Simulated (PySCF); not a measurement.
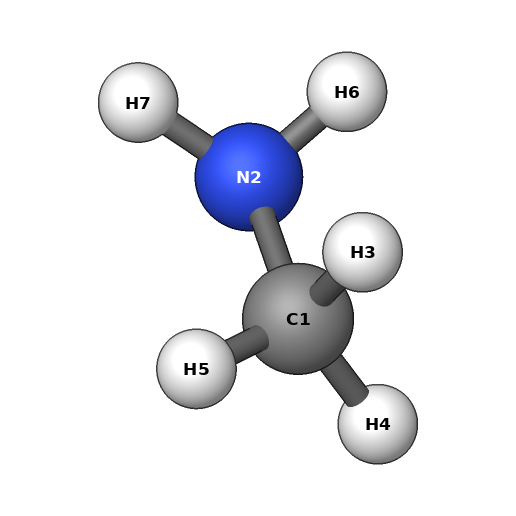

The questions are on isotropic NMR shieldings of the H atoms. Geometry: a frame of a GFN2-xTB molecular-dynamics simulation, not a minimum. Properties computed with GIAO PBE0/pcSseg-1 NMR shielding, non-relativistic, gas phase (PySCF 2.14.0).

**Which H atom is the most shielded (lowest chemical shift)?**

H6 (33.11 ppm).

**Which H atom is the least shielded (highest chemical shift)?**

H3 (27.89 ppm).

**How wide is the range of H shifts?**

5.22 ppm.

List the isotropic NMR shieldings of the H atoms.

```json
{"atom": "H3", "σ (ppm)": "27.89"}
{"atom": "H4", "σ (ppm)": "28.12"}
{"atom": "H5", "σ (ppm)": "29.13"}
{"atom": "H6", "σ (ppm)": "33.11"}
{"atom": "H7", "σ (ppm)": "31.82"}
```

Cost: the PBE0/pcSseg-1 NMR shielding run behind this (7 atoms in its input) took 4.3 s of wall time on one thread (processor not recorded).
